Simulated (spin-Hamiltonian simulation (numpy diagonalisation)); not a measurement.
# χT and magnetisation of Mn²⁺

Computed from a spin Hamiltonian for Mn²⁺ in a powder, as isolated centres without exchange between them. Spin S = 5/2; g⊥ = 2.0052 and g∥ = 2.0043; no zero-field splitting. χ is taken as moment over field at 0.1 T.

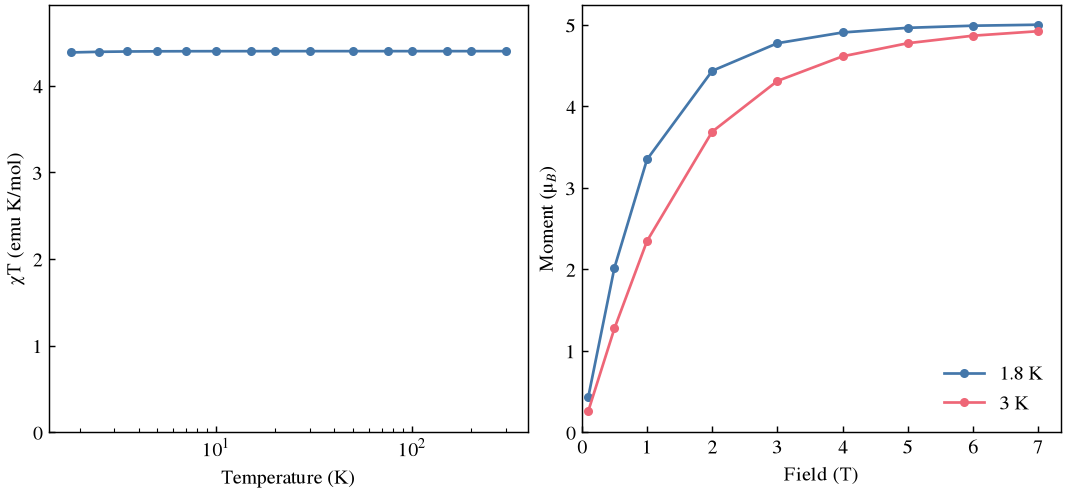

At 300 K χT is 4.398 emu K/mol, an effective moment of 5.93 μ_B. Free spins with S = 5/2 and these g values give the same: N_A μ_B² g² S(S + 1)/3k_B = 4.398. Down to 1.8 K it stays within 1 % of that value: Curie's law holds. At 1.8 K and 7 T the moment is 5.00 μ_B, close to the saturation value g S = 5.01 μ_B.
